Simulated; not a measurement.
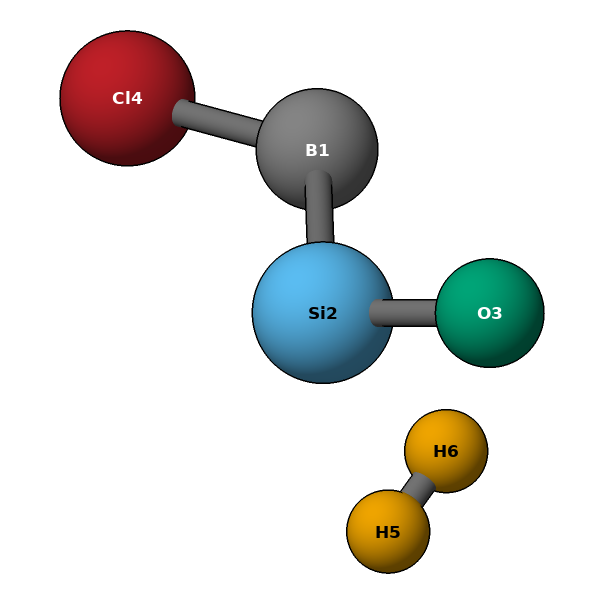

The questions are on Mulliken charges. The geometry was computed by an optimisation with PBE0-D4/def2-TZVP. No frequency run is at hand to confirm it as a minimum. Level of theory: RKS PBE0-D4/def2-TZVP.

Give the Mulliken charges atom by atom.

```
atom  value (e)
  B1       0.00
 Si2       0.35
  O3      −0.44
 Cl4       0.04
  H5       0.02
  H6       0.03
```

Mulliken values depend strongly on the basis set and can even reverse the polarity of a bond.

Time and hardware: the PBE0-D4/def2-TZVP run behind this (6 atoms in its input) took 2.5 min of wall time on 2 threads of Arm Neoverse V2. The host was shared with other jobs. The program was a development build.
